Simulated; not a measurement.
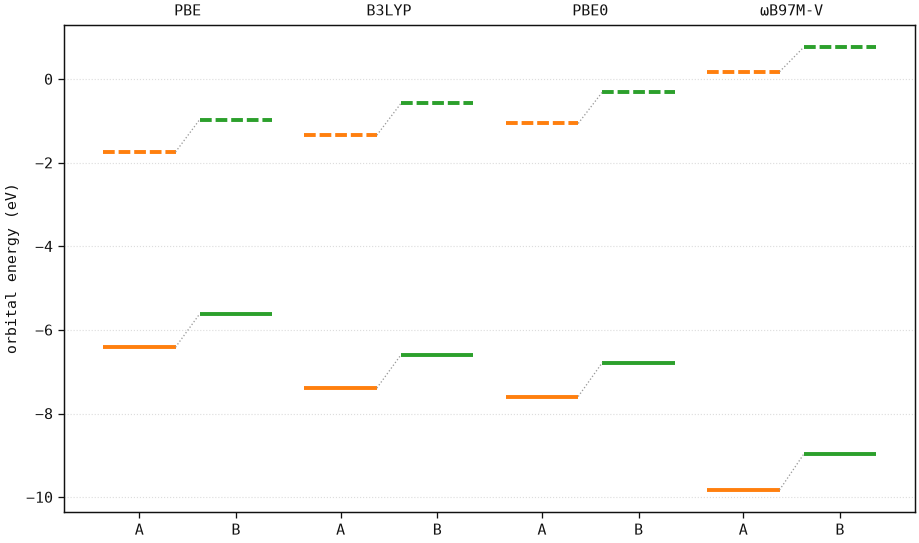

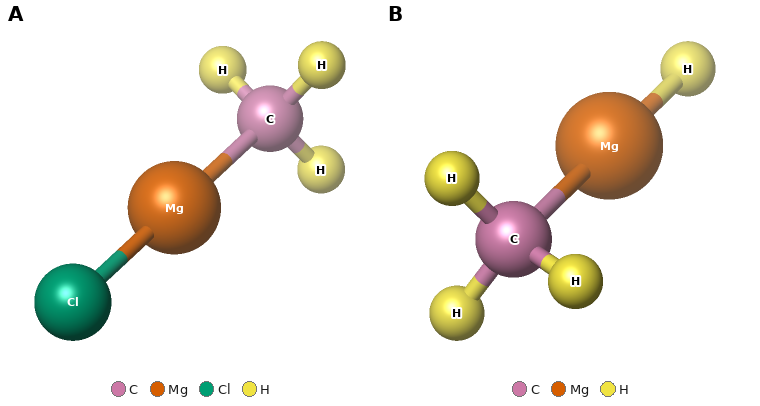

One change: A, CH₃ClMg (SMILES [CH3][Mg][Cl]), becomes B, CH₄Mg (SMILES [CH3][MgH]). Cl on Mg is replaced by H. HOMO (solid) and LUMO (dashed) computed in def2-TZVPP at PBE0-D4/def2-TZVP geometries, both minima by their frequencies, gas phase. Empty levels above zero depend strongly on the basis.

> What does the change do to HOMO and LUMO?

PBE: the HOMO rises by 0.80 eV, the LUMO rises by 0.78 eV, and the separation goes from 4.67 to 4.65 eV. B3LYP: the HOMO rises by 0.80 eV, the LUMO rises by 0.76 eV, and the separation goes from 6.05 to 6.02 eV. PBE0: the HOMO rises by 0.81 eV, the LUMO rises by 0.75 eV, and the separation goes from 6.53 to 6.47 eV. ωB97M-V: the HOMO rises by 0.85 eV, the LUMO rises by 0.59 eV, and the separation goes from 10.00 to 9.74 eV.

> Do the functionals agree on the effect?

They agree on the direction for both levels; the HOMO shift lies between 0.80 and 0.85 eV and the LUMO shift between 0.59 and 0.78 eV, while the separations themselves differ by up to 5.3 eV between functionals.
